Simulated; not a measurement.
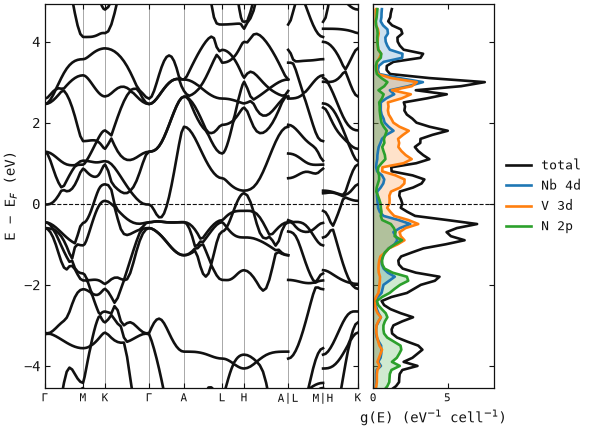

Band structure and density of states. Energies are counted from the Fermi level. The partial curves are projected on Löwdin-orthogonalised atomic shells.

> Which Bravais lattice do the labels of the path belong to?

A hexagonal (primitive) lattice: the path Γ–M–K–Γ–A–L–H–A|L–M|H–K runs through the special points of its Brillouin zone.

The input:

```
crystal:
  lattice:
    - [3.8954141478, 0.0, 0.0]
    - [-1.9477070739, 3.3735276103, 0.0]
    - [0.0, 0.0, 3.6865577433]
  atoms:
    - { symbol: Nb, position: [0.3333333333, 0.6666666667, 0.5] }
    - { symbol: V, position: [0.6666666667, 0.3333333333, 0.0] }
    - { symbol: "N", position: [0.0, 0.0, 0.5] }
    - { symbol: "N", position: [0.6666666667, 0.3333333333, 0.5] }
basis:
  ecutwfc: 420
kpoints:
  mp_grid: { grid: [12, 12, 12] }
  band_path:
    path:
      - [[0.0, 0.0, 0.0], [0.5, 0.0, 0.0], [0.33333333, 0.33333333, 0.0], [0.0, 0.0, 0.0], [0.0, 0.0, 0.5], [0.5, 0.0, 0.5], [0.33333333, 0.33333333, 0.5], [0.0, 0.0, 0.5]]
      - [[0.5, 0.0, 0.5], [0.5, 0.0, 0.0]]
      - [[0.33333333, 0.33333333, 0.5], [0.33333333, 0.33333333, 0.0]]
    npoints: 14
hamiltonian:
  xc: pbe
scf:
  occupations: { method: gaussian, width: 0.1 }
  n_extra_bands: 10
output:
  forces: true
  stress: true
  eigenvalues: true
  populations: true
  dos: { projected: true, de: 0.02, nscf_kmesh: { grid: [15, 15, 15] } }
  bader: true
  write_density: true
  write_potential: true
  elf: true
  volumetric_format: npy
```

Run as:
```bash
dft run input.yaml --threads 1 --pin off --max-ram 2560MiB --backend cpu --events-out ev --progress --plain --runs-dir out
```

> Metal, semiconductor or insulator?

A metal: 3 bands cross the Fermi level along this path.

> What carries the states at the Fermi level?

By projected weight, the states within 0.3 eV of the Fermi level are V 3d (55 %), N 2p (25 %) and Nb 4d (20 %).

> What is the density of states at the Fermi level?

The density of states at the Fermi level is about 1.9 per eV and cell (mean within 0.25 eV), or 0.49 per atom.

> By band count a gap could open at this filling. What closes it?

The last band that the electron count would fill rises to 0.48 eV above the Fermi level at K, leaving holes there, and the next band dips to 0.33 eV below it between Γ and A, holding electrons: an overlap of 0.81 eV.

The run has no spin polarisation, so a magnetic state may lie lower. The structure is an invented one, so it need not be a known or stable phase.

The PBE single point behind this (4 atoms in its input) needed 71 s on one thread of Intel Xeon at 2.7 GHz, with a peak memory of 0.49 GiB. The host was shared, so the time is rough. The program was a development build.
